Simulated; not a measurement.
## Molecular dynamics of BSiSbH$_{3}$OF (part 3 of 3)

BSiSbH$_{3}$OF; RKS B3LYP-D4/def2-SVP. It belongs to a series of runs on one base structure; here: dynamics from the highest image of the converged band.

Geometry of the input (Å):
```
F  -2.5624  -0.3986  1.0288
Sb -1.5501  0.8436  -0.0859
B  0.5310  0.8490  0.8339
Si 1.0895  -0.2152  -0.6277
O  -0.5793  -0.6403  -1.2475
H  1.0052  1.3239  1.8251
H  2.1510  -0.5115  -1.6229
H  0.0072  -1.3079  -0.1595
```

What the program printed, continued:
```
md step   191: t =    95.50 fs  T =  2261.1 K  F+E_penalty+E_count = -19899.70447506 eV  E_kin = 1.753626 eV  conserved = -19897.95084919 eV  (34 SCF iters, 5 dispersion substeps)
md step   192: t =    96.00 fs  T =  2315.4 K  F+E_penalty+E_count = -19899.74662224 eV  E_kin = 1.795718 eV  conserved = -19897.95090431 eV  (34 SCF iters, 5 dispersion substeps)
md step   193: t =    96.50 fs  T =  2354.9 K  F+E_penalty+E_count = -19899.77730483 eV  E_kin = 1.826369 eV  conserved = -19897.95093612 eV  (34 SCF iters, 5 dispersion substeps)
md step   194: t =    97.00 fs  T =  2379.2 K  F+E_penalty+E_count = -19899.79621517 eV  E_kin = 1.845233 eV  conserved = -19897.95098239 eV  (34 SCF iters, 5 dispersion substeps)
md step   195: t =    97.50 fs  T =  2387.5 K  F+E_penalty+E_count = -19899.80275405 eV  E_kin = 1.851678 eV  conserved = -19897.95107597 eV  (34 SCF iters, 5 dispersion substeps)
md step   196: t =    98.00 fs  T =  2378.1 K  F+E_penalty+E_count = -19899.79560316 eV  E_kin = 1.844372 eV  conserved = -19897.95123106 eV  (35 SCF iters, 5 dispersion substeps)
md step   197: t =    98.50 fs  T =  2348.2 K  F+E_penalty+E_count = -19899.77258357 eV  E_kin = 1.821150 eV  conserved = -19897.95143374 eV  (34 SCF iters, 5 dispersion substeps)
md step   198: t =    99.00 fs  T =  2294.3 K  F+E_penalty+E_count = -19899.73095766 eV  E_kin = 1.779329 eV  conserved = -19897.95162840 eV  (34 SCF iters, 5 dispersion substeps)
md step   199: t =    99.50 fs  T =  2213.4 K  F+E_penalty+E_count = -19899.66833546 eV  E_kin = 1.716623 eV  conserved = -19897.95171227 eV  (34 SCF iters, 5 dispersion substeps)
these checks for a lower state are left out or cut short: starts, cluster_reference, orbital_swaps, neighbouring_geometries, increment
1141 factors; integrals over basis functions are off by at most 7.1e-4 eV
mean field evaluation 1600: about -19899.2066 eV, gradient 2.5e-5 eV
mean field -19899.20655580 eV, -731.2823527591 hartree, gradient 2.4e-5 eV, S^2 0.000000; 0 other end points of the search recorded, 0 dependent functions left out
the calculation of the forces begins
reference -19899.20681157 eV, -731.2823621584 hartree; 31, 31 occupied and 70, 70 virtual orbitals, 1141 factors
1141 factors; integrals over basis functions are off by at most 7.1e-4 eV
mean field -19899.20655580 eV, -731.2823527591 hartree, gradient 2.4e-5 eV, S^2 0.000000; 1 other end points of the search recorded, 0 dependent functions left out
the calculation of the forces begins
reference -19899.20681157 eV, -731.2823621584 hartree; 31, 31 occupied and 70, 70 virtual orbitals, 1141 factors
md step   200: t =   100.00 fs  T =  2105.2 K  F+E_penalty+E_count = -19899.58423837 eV  E_kin = 1.632684 eV  conserved = -19897.95155475 eV  (30 SCF iters, 5 dispersion substeps)
```

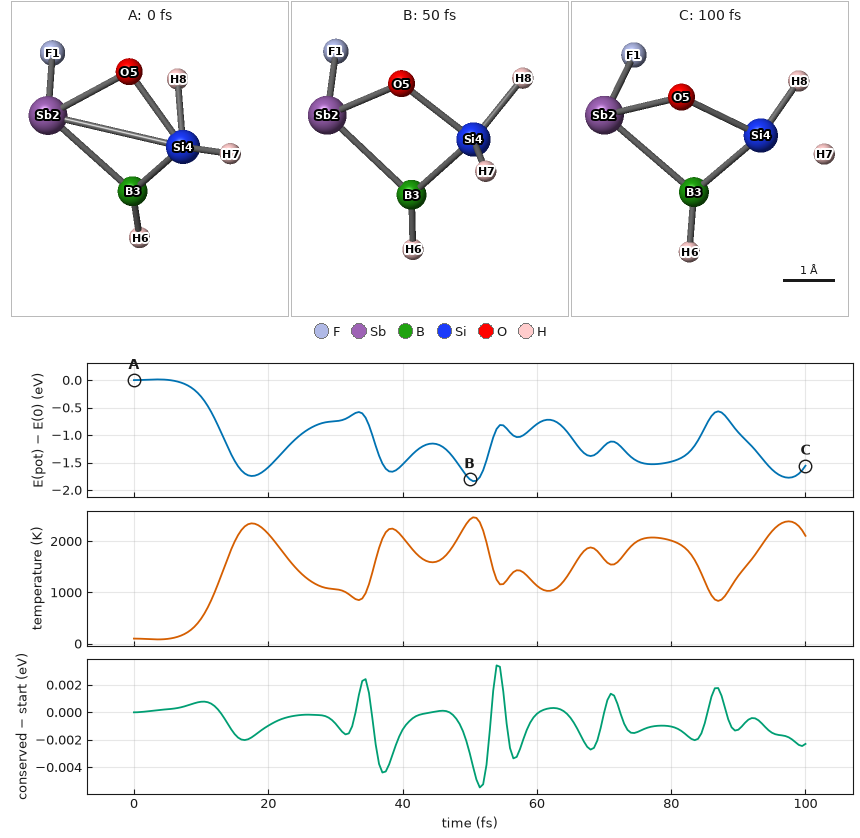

Figure 1. Frames of the molecular dynamics (ball-and-stick, seen at a tilt) above the curves, on which the letters mark them. The trajectory kept here has 201 frames over 100 fs. The temperature starts at 100 K, ranges from 84 to 2466 K and averages 1671 K over the second half. The potential energy ends 1.557 eV below its first value. The conserved quantity stays within 0.0089 eV. After an unweighted best fit of the last frame on the first, the root-mean-square displacement is 0.53 Å, and H8 has moved furthest (0.87 Å).

```
Total energy: -19899.58449414 eV, -731.2962417368 hartree
Atom 0 at    -2.189560    -0.592318     1.078350 Å, force     0.038097     0.034838    -0.159686 eV/Å
Atom 1 at    -1.656767     0.891840    -0.097343 Å, force     1.433901    -0.874473    -0.310824 eV/Å
Atom 2 at     0.551324     0.931119     0.711304 Å, force    -0.141706     0.251332     0.005893 eV/Å
Atom 3 at     1.133601    -0.601221    -0.448255 Å, force    -0.703962     0.218408    -2.862328 eV/Å
Atom 4 at    -0.395494    -0.121562    -1.430760 Å, force     1.471008    -0.024741     1.383916 eV/Å
Atom 5 at     1.130009     1.869977     1.183557 Å, force     0.114922     0.081215     0.011910 eV/Å
Atom 6 at     2.563029    -0.923153    -1.401389 Å, force    -1.908164     1.118061     1.181091 eV/Å
Atom 7 at     0.967382    -1.980669    -0.066698 Å, force    -0.304095    -0.804639     0.750028 eV/Å
Dipole moment:     0.103837     0.600134     0.194664 e Å
```

Trajectory as extended XYZ (Å, eV, eV/Å), 12 of the 201 frames kept, from step=0 to step=200:
```
8
Properties=species:S:1:pos:R:3:forces:R:3 step=0 time_fs=0.0 energy=-19898.02681 temperature=100.0
F    -2.5624   -0.3986    1.0288    0.0074  -0.0017  -0.0008
Sb   -1.5501    0.8436   -0.0859   -0.0114   0.0102  -0.0019
B     0.5310    0.8490    0.8339    0.0041  -0.0110  -0.0044
Si    1.0895   -0.2152   -0.6277   -0.0102   0.0002   0.0031
O    -0.5793   -0.6403   -1.2475    0.0056   0.0001  -0.0014
H     1.0052    1.3239    1.8251   -0.0013   0.0013   0.0019
H     2.1510   -0.5115   -1.6229    0.0005  -0.0017  -0.0006
H     0.0072   -1.3079   -0.1595    0.0053   0.0027   0.0042
8
Properties=species:S:1:pos:R:3:forces:R:3 step=18 time_fs=9.0 energy=-19898.20456 temperature=330.0
F    -2.5537   -0.3898    1.0245   -0.1183  -0.1356   0.2258
Sb   -1.5525    0.8422   -0.0867    0.2171  -0.4152  -0.6551
B     0.5263    0.8569    0.8406    0.3740  -0.0009   0.3016
Si    1.0987   -0.2178   -0.6192   -1.4970  -1.1140  -1.0571
O    -0.6056   -0.6354   -1.2610    0.2156   1.6491  -0.2230
H     1.1370    1.2092    1.8069   -0.2214   0.1711   0.1660
H     2.1644   -0.4501   -1.6544   -0.1279   0.0173   0.3070
H     0.2044   -1.3505   -0.0206    1.1579  -0.1717   0.9349
8
Properties=species:S:1:pos:R:3:forces:R:3 step=36 time_fs=18.0 energy=-19899.76608 temperature=2340.5
F    -2.5495   -0.3866    1.0292   -0.1337  -0.2454   0.2545
Sb   -1.5539    0.8386   -0.0914   -0.1484  -0.0090  -0.2403
B     0.5459    0.8686    0.8680    0.1800   0.1368   0.0715
Si    1.0607   -0.2526   -0.6333   -2.2088  -2.2145   0.8001
O    -0.6081   -0.5577   -1.2754    2.3586   1.0677   0.7693
H     1.1105    1.1969    1.8772   -0.1399   0.1295  -0.0849
H     2.1797   -0.3937   -1.5719    0.1518  -0.0254  -0.3040
H     1.1874   -1.3999    0.6303   -0.0596   1.1604  -1.2662
8
Properties=species:S:1:pos:R:3:forces:R:3 step=55 time_fs=27.5 energy=-19898.82997 temperature=1135.3
F    -2.5502   -0.3941    1.0442    0.0247  -0.2523  -0.0557
Sb   -1.5566    0.8350   -0.0975   -0.9252   1.0096   1.0303
B     0.5762    0.8882    0.8957   -0.3698   0.1319  -0.6676
Si    0.9801   -0.3369   -0.6346    4.1614   1.2360   1.9168
O    -0.5137   -0.4275   -1.2664   -0.4932  -1.5566  -0.7309
H     1.0028    1.3158    1.9350    0.0989   0.1023  -0.2257
H     2.1325   -0.3467   -1.5908   -0.5122   0.0196  -0.2883
H     2.1137   -0.9260    0.6436   -1.9846  -0.6906  -0.9789
8
Properties=species:S:1:pos:R:3:forces:R:3 step=73 time_fs=36.5 energy=-19899.40150 temperature=1867.7
F    -2.5494   -0.4111    1.0572    0.3514  -0.0811  -0.1195
Sb   -1.5648    0.8375   -0.0977   -0.9673   0.6865   0.4204
B     0.5778    0.9224    0.8798   -0.5516   0.3090  -0.3701
Si    0.9941   -0.3864   -0.5966    3.6603   2.1078  -0.9556
O    -0.4449   -0.3673   -1.2846   -2.8905  -1.1518  -0.4581
H     0.9656    1.5041    1.8506    0.1447   0.0252   0.0037
H     1.8296   -0.2434   -1.8734    0.1683   0.2580   0.6416
H     1.9275   -1.1327    0.1889    0.0848  -2.1535   0.8377
8
Properties=species:S:1:pos:R:3:forces:R:3 step=91 time_fs=45.5 energy=-19899.20917 temperature=1624.6
F    -2.5352   -0.4316    1.0652    0.4677   0.0611  -0.0774
Sb   -1.5789    0.8440   -0.0951   -0.6137   0.1162  -0.3462
B     0.5483    0.9764    0.8415    0.2346  -0.4367   0.1105
Si    1.0991   -0.4014   -0.5716   -1.3580  -2.3731   0.0058
O    -0.4906   -0.3623   -1.3182    0.3800  -0.0873   1.3072
H     1.0177    1.6754    1.7013    0.0502  -0.0697  -0.0821
H     1.7462   -0.0080   -1.8281    1.3016  -0.0227   0.0207
H     1.5138   -2.1909    0.0749   -0.4624   2.8123  -0.9385
8
Properties=species:S:1:pos:R:3:forces:R:3 step=109 time_fs=54.5 energy=-19898.84392 temperature=1157.8
F    -2.5024   -0.4506    1.0705    0.4006  -0.0511   0.0345
Sb   -1.5968    0.8517   -0.0945   -0.2676   0.1925  -0.5235
B     0.5330    0.9984    0.8074    0.5323  -0.7887   0.1346
Si    1.1824   -0.4588   -0.5564   -1.3308   5.9301  -1.3867
O    -0.5296   -0.3597   -1.3004    1.1934   1.1742   0.4782
H     1.1111    1.8108    1.4949   -0.0961  -0.1103  -0.1220
H     2.3498    0.1264   -1.4643   -0.9007  -0.8094   0.6782
H     0.8216   -1.7062   -0.5981    0.4691  -5.5371   0.7068
8
Properties=species:S:1:pos:R:3:forces:R:3 step=127 time_fs=63.5 energy=-19898.83899 temperature=1147.5
F    -2.4533   -0.4712    1.0765    0.2734  -0.0610  -0.0239
Sb   -1.6165    0.8607   -0.0966   -0.1294   0.4817   0.3281
B     0.5475    0.9679    0.7793   -0.0691  -0.3400  -0.0537
Si    1.1960   -0.4732   -0.5704   -3.4591  -2.9746   0.3479
O    -0.5013   -0.3120   -1.2566    2.2192   0.3483  -0.5498
H     1.1684    1.8916    1.2487   -0.0192  -0.0841   0.1088
H     2.6081   -0.1670   -0.8755    0.1869   0.2652  -1.0515
H     0.9754   -2.2231   -0.8046    0.9974   2.3644   0.8941
8
Properties=species:S:1:pos:R:3:forces:R:3 step=145 time_fs=72.5 energy=-19899.23648 temperature=1659.5
F    -2.3930   -0.4944    1.0817    0.1529  -0.0721  -0.0897
Sb   -1.6366    0.8724   -0.0972    0.5458   0.0436   0.4138
B     0.5638    0.9129    0.7498   -0.0100   0.0322  -0.0715
Si    1.1366   -0.5365   -0.5764    1.0608   1.7688   1.6753
O    -0.3797   -0.2462   -1.2401    0.2366  -0.6606  -1.6774
H     1.1895    1.8918    1.0692   -0.0421   0.0374   0.2491
H     2.6501   -0.2553   -0.9258   -1.1101   1.1735  -1.0687
H     1.7532   -1.7929   -0.3803   -0.8339  -2.3227   0.5690
8
Properties=species:S:1:pos:R:3:forces:R:3 step=164 time_fs=82.0 energy=-19899.40551 temperature=1875.7
F    -2.3225   -0.5224    1.0833    0.0095  -0.1426  -0.0604
Sb   -1.6539    0.8847   -0.0953    1.4879  -0.7710  -0.2160
B     0.5771    0.8644    0.7195   -0.1854   0.7462   0.3021
Si    1.1156   -0.5911   -0.5316    2.4908   0.8197   0.9344
O    -0.2547   -0.2009   -1.3044   -3.5315  -0.1562  -0.8219
H     1.1612    1.8747    1.0448   -0.0593  -0.0458   0.0724
H     1.9364    0.2159   -1.6267    0.5712  -1.2856   1.0350
H     1.7133   -1.8884    0.1895   -0.7833   0.8351  -1.2456
8
Properties=species:S:1:pos:R:3:forces:R:3 step=182 time_fs=91.0 energy=-19899.10474 temperature=1488.9
F    -2.2550   -0.5547    1.0823   -0.0655  -0.1457  -0.0608
Sb   -1.6610    0.8917   -0.0947    1.8246  -1.1215  -0.5512
B     0.5752    0.8670    0.7082   -0.3220   0.9460   0.2223
Si    1.1514   -0.6050   -0.4732   -2.4420  -0.1543  -0.3057
O    -0.2869   -0.1666   -1.4010   -1.7629   0.3539   1.6196
H     1.1155    1.8713    1.1069    0.0717  -0.0363   0.0016
H     1.6505   -0.0877   -1.7627    2.2871  -0.6844   0.0283
H     1.1662   -2.0045    0.2397    0.4090   0.8423  -0.9544
8
Properties=species:S:1:pos:R:3:forces:R:3 step=200 time_fs=100.0 energy=-19899.58424 temperature=2105.2
F    -2.1896   -0.5923    1.0784    0.0381   0.0348  -0.1597
Sb   -1.6568    0.8918   -0.0973    1.4339  -0.8745  -0.3108
B     0.5513    0.9311    0.7113   -0.1417   0.2513   0.0059
Si    1.1336   -0.6012   -0.4483   -0.7040   0.2184  -2.8623
O    -0.3955   -0.1216   -1.4308    1.4710  -0.0247   1.3839
H     1.1300    1.8700    1.1836    0.1149   0.0812   0.0119
H     2.5630   -0.9232   -1.4014   -1.9082   1.1181   1.1811
H     0.9674   -1.9807   -0.0667   -0.3041  -0.8046   0.7500
```

Cost: the B3LYP-D4/def2-SVP dynamics run behind this (8 atoms in its input) took 4.1 min (wall time) on 2 threads of AMD EPYC 9R45 (Zen 5), with a peak memory of 0.25 GiB. Launch command: `dft run input.yaml --threads 2 --pin off --max-ram 3072MiB --backend cpu --events-out ev --progress --plain --runs-dir out`. The host was shared with other jobs. The program was a development build.
